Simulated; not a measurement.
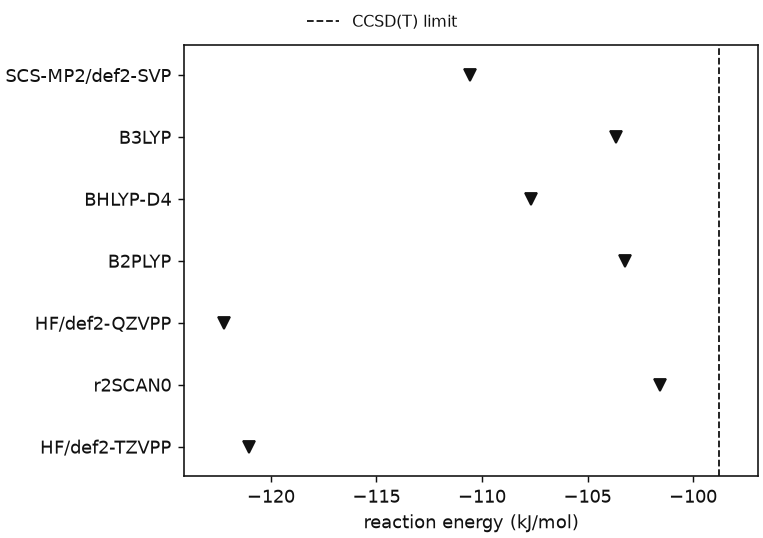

Electronic reaction energy of CH₆BFGe (FB[CH2][GeH3]) + BH₃O (BO) → B₂H₃OF (BOBF) + CH₆Ge ([CH3][GeH3]) (SMILES in brackets) at several levels (functionals in def2-TZVPP unless a basis is named), isolated molecules at PBE0-D4 triple-zeta geometries, minima by their frequencies, no zero-point or thermal terms. The line is frozen-core CCSD(T) at the basis limit (MP2 extrapolated from triple and quadruple zeta, plus CCSD(T) less MP2 in a smaller set). B2PLYP holds a correlation term that converges slowly with the basis, so part of the distance to the limit is basis error. No dispersion term is added to B3LYP, B2PLYP and r2SCAN0. The distance of SCS-MP2/def2-SVP to the limit includes basis error.

Q: Which level comes closest to the line (CCSD(T) limit), and which misses most?

A: Closest r2SCAN0 (−101.6 kJ/mol), against −98.8 kJ/mol; farthest HF/def2-QZVPP (−122.2 kJ/mol).

Q: Give the values.

A:
| level | kJ/mol | less CCSD(T) limit |
| --- | --- | --- |
| SCS-MP2/def2-SVP | −110.6 | −11.8 |
| B3LYP | −103.6 | −4.9 |
| BHLYP-D4 | −107.7 | −8.9 |
| B2PLYP | −103.2 | −4.4 |
| HF/def2-QZVPP | −122.2 | −23.5 |
| r2SCAN0 | −101.6 | −2.8 |
| HF/def2-TZVPP | −121.0 | −22.2 |
| CCSD(T) limit | −98.8 | 0.0 |

Note: no scalar relativity up to krypton; outer-core shells are correlated without core-valence functions, which makes the correlated values less sure; one conformer of each flexible molecule.
